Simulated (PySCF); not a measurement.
CH$_{3}$AlCl$_{2}$: single-point calculation

CH$_{3}$AlCl$_{2}$, SMILES [CH3][Al]([Cl])[Cl], computed with wB97X-D3(BJ)/STO-3G, RKS (PySCF 2.14.0).

The geometry comes from this level: GFN2-xTB.

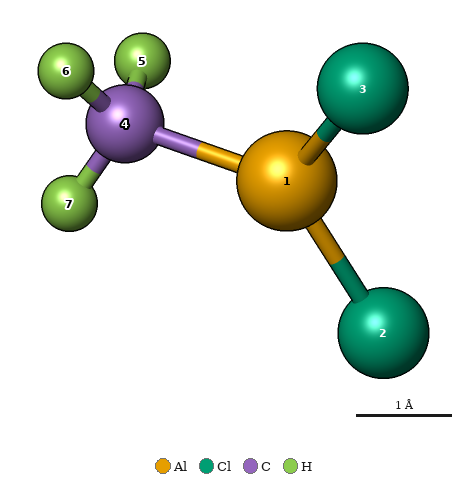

*The input geometry (ball-and-stick view, seen at a tilt; atoms are numbered from 1 in the order of the input). Sticks mark near contacts.*

**The input (run.py)**
```python
from pyscf import gto, dft

system = gto.Mole()
system.atom = 'geometry.xyz'
system.verbose = 3
system.basis = 'sto-3g'
system.max_memory = 1860
system.cart = True
system.build()

mf = dft.RKS(system)
mf.xc = 'wb97x-d3bj'
mf = mf.density_fit(auxbasis='def2-universal-jkfit')
mf.kernel()

etot = mf.e_tot
print('E(%s) = %.9f' % ('WB97X-D3(BJ)', etot))
```

**File geometry.xyz**
```
7

Al     0.500040     0.875670     0.005820
Cl     2.535230     0.915330     0.030170
Cl    -0.480680     2.659300    -0.041910
C     -0.489580    -0.848950     0.008550
H     -0.590350    -1.251770    -1.002870
H     -1.499850    -0.737270     0.405280
H      0.025200    -1.612300     0.594960
```

Launched with:
```bash
OMP_NUM_THREADS=1 python run.py
```

**Log**
```
converged SCF energy = -1189.63297604845
E(WB97X-D3(BJ)) = -1189.632976048
```

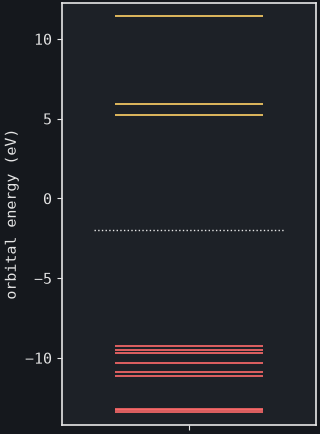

*Orbital energies near the frontier; the dotted line parts filled from empty levels, and levels within 0.02 eV of each other stand side by side.*

Highest filled −9.23 eV, lowest empty 5.25 eV, 14.48 eV apart.

**Results in brief**

```csv
quantity,value
outcome,converged
total energy,−1189.632976 hartree
dispersion energy,−0.020105 hartree
basis functions,35
HOMO,−9.23 eV
LUMO,5.25 eV
dipole moment,2.62 D
hardware,"1 thread of Arm Neoverse V1, 24 GiB of memory available, shared host"
wall time,3.6 s
peak memory,0.24 GiB
```
